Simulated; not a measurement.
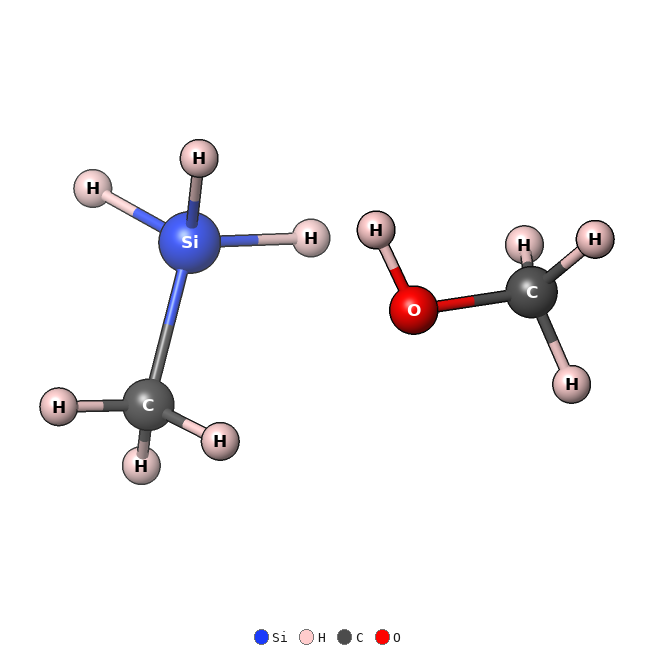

Distant atoms are faded towards the background colour. Computed geometry: PBE0-D4/def2-TZVP optimisation.

### Which symmetry elements does this geometry have?

It has no symmetry element but the identity, so the point group is C1. The group has 1 operation. The geometry is chiral, and symmetry allows a dipole moment.

Time and hardware: the PBE0-D4/def2-TZVP run behind this (14 atoms in its input) took 33 s of wall time on 8 threads of AMD EPYC 9R45. The host was shared, so the time is rough. The program was a development build.
